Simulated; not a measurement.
# How the atoms of TiTe₂ vibrate

A single layer of TiTe₂ with a hexagonal cell, 3.6 Å from its lowest to its highest nuclei. Drawn is one of the zone-centre modes. The arrows give direction and relative size of each atom's displacement. Modes computed with PBE by linear response (a plane-wave cutoff of 420 eV and 12 × 12 × 1 k-points).

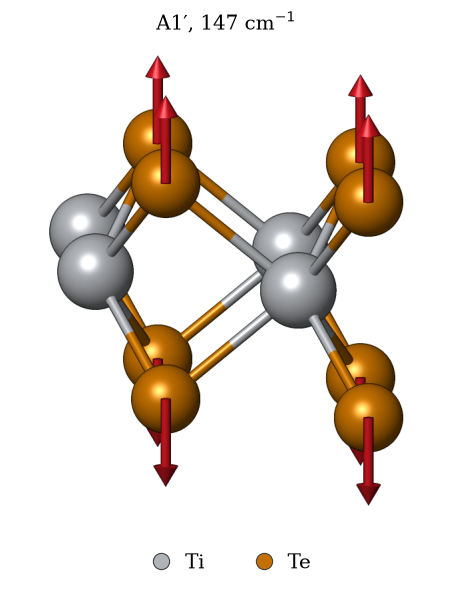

The A1′ mode at 147 cm⁻¹: the Ti atom stays at rest and the Te atoms move.

Measured cost: 52 s on 8 threads of AMD EPYC 7R43 (Zen 3), shared host (DFPT phonons, PBE, TiTe2, 3 atoms, k-mesh 12×12×1, cutoff 420 eV).
